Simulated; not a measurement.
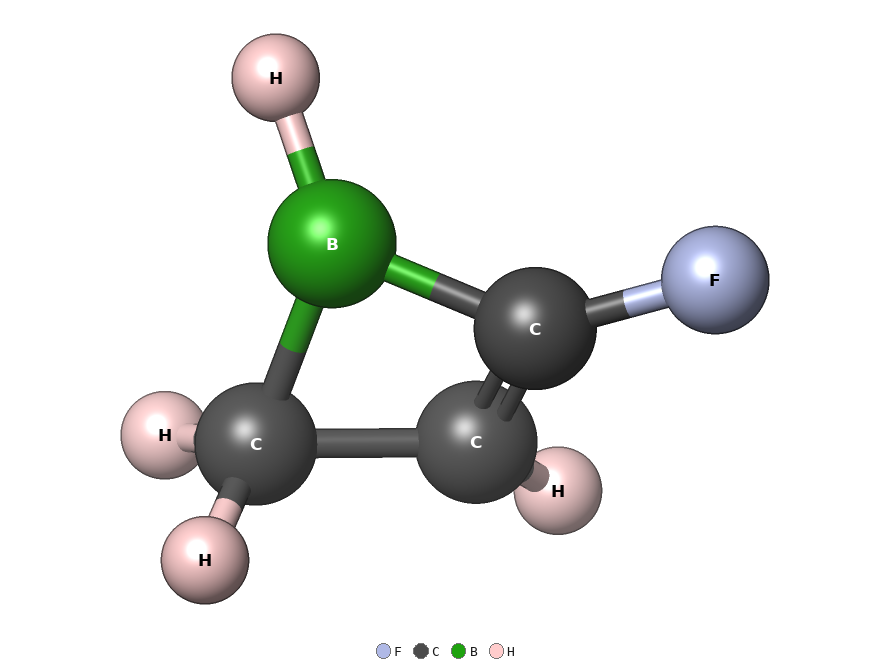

The picture shows the input geometry.

Input:

```yaml
crystal:
  periodic: [false, false, false]
  atoms:
    - {symbol: F, position_ang: [1.333005, 0.614379, 2.012918]}
    - {symbol: C, position_ang: [0.546065, 0.179319, 1.051886]}
    - {symbol: C, position_ang: [0.840441, -0.079923, -0.247365]}
    - {symbol: C, position_ang: [-0.483359, -0.604034, -0.738107]}
    - {symbol: B, position_ang: [-0.831579, 0.359458, 0.482250]}
    - {symbol: H, position_ang: [1.706851, 0.216385, -0.836420]}
    - {symbol: H, position_ang: [-0.781120, -0.299117, -1.741544]}
    - {symbol: H, position_ang: [-0.616381, -1.673002, -0.595250]}
    - {symbol: H, position_ang: [-1.625321, 1.240337, 0.594532]}
basis:
  gaussian: {orbitals: def2-SVP}
hamiltonian: {xc: {name: BLYP}, dispersion: d3bj}
md: {timestep: 1 fs, n_steps: 50, ensemble: nve, temperature: 500, initial_velocities: maxwell_boltzmann, seed: 755}
```

It was started with:

```sh
dft run in.yaml --threads 2 --pin off --events-out ev --progress --plain --max-ram 4352MiB
```

What the program printed (its end):

```
mean field -6560.09661214 eV, -241.0791039029 hartree, gradient 1.5e-5 eV, S^2 0.000000; 0 other end points of the search recorded, 0 dependent functions left out
the calculation of the forces begins
reference -6560.09688746 eV, -241.0791140208 hartree; 18, 18 occupied and 72, 72 virtual orbitals, 1008 factors
1008 factors; their error is unknown
mean field -6560.09661214 eV, -241.0791039029 hartree, gradient 1.5e-5 eV, S^2 0.000000; 1 other end points of the search recorded, 0 dependent functions left out
the calculation of the forces begins
reference -6560.09688746 eV, -241.0791140208 hartree; 18, 18 occupied and 72, 72 virtual orbitals, 1008 factors
md step    50: t =    50.00 fs  T =   360.6 K  F+E_penalty+E_count = -6560.42842143 eV  E_kin = 0.326254 eV  conserved = -6560.10216733 eV  (51 SCF iters, 3 dispersion substeps)
Total energy: -6560.42869675 eV, -241.0913077873 hartree
Atom 0 at     1.324597     0.609997     2.016318 Å, force     0.556288     0.187097     0.511404 eV/Å
Atom 1 at     0.543727     0.185954     1.040342 Å, force     0.554440     0.113566     0.750016 eV/Å
Atom 2 at     0.837937    -0.092051    -0.274556 Å, force     1.258205     0.371973    -0.410099 eV/Å
Atom 3 at    -0.460485    -0.620288    -0.747879 Å, force    -1.186342     0.175731    -0.453947 eV/Å
Atom 4 at    -0.826064     0.383644     0.538330 Å, force    -1.419325    -0.079073    -1.301187 eV/Å
Atom 5 at     1.726292     0.249510    -0.886479 Å, force    -0.533348    -0.229519     0.402015 eV/Å
Atom 6 at    -0.788978    -0.204456    -1.757605 Å, force     0.147564    -0.852686     0.685877 eV/Å
Atom 7 at    -0.644289    -1.711127    -0.545654 Å, force     0.037342     0.620033    -0.481515 eV/Å
Atom 8 at    -1.724527     1.233011     0.523547 Å, force     0.585175    -0.307121     0.297436 eV/Å
Dipole moment:     0.092923    -0.055034    -0.227749 e Å
```

Self-consistency was reached.

The run behind this (9 atoms in its input) took 57 s of wall time on 2 threads of Arm Neoverse V2. The host was shared, and the program was a development build.
